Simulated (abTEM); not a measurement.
# MgSiP₂: tilting the beam through the 1 −1 2 reflection

MgSiP₂, tetragonal, space group I4̄2d (No. 122), a = 5.750 Å and c = 10.244 Å. A beam of 100 keV electrons is tilted in steps through the Bragg condition of 1 −1 2 (1.0 on the axis, a tilt of 5.81 mrad), in a multislice simulation (abTEM) with the atoms at rest. It is also turned 55 mrad off the zone axis [110], so that at the Bragg condition 86 % or more of the intensity stays in the row of reflections through the direct beam and 1 −1 2.

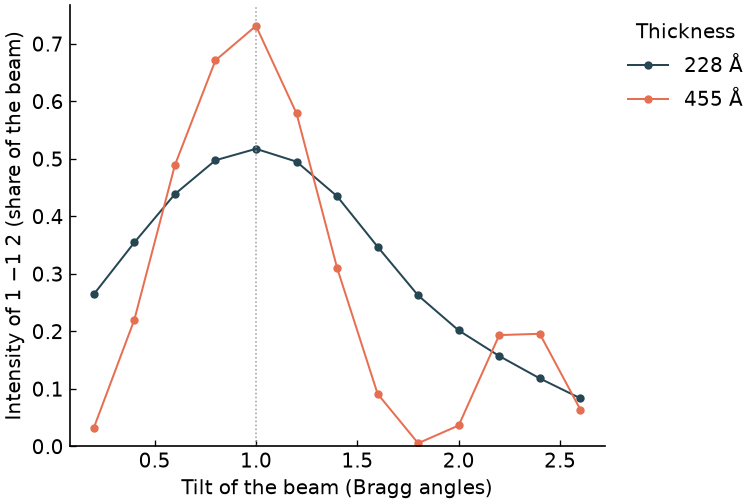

Behind 228 Å the curve is a single broad hump of 52 %. Behind 455 Å the highest value shown is 73 %, at the Bragg condition. With only the direct and one diffracted beam the curve would be the same on both sides of 1.0. Here it is 22.1 % at 0.4 and 9.2 % at 1.6, so other beams take part. The potential includes the change by bonding. With free atoms alone the curve for 455 Å would differ by up to 7 % of its highest value; such differences let electron diffraction measure bonding.

Cost of the run (abTEM, rocking curves, MgSiP2): 82 s of wall time on 1 thread of Arm Neoverse V1, shared host.
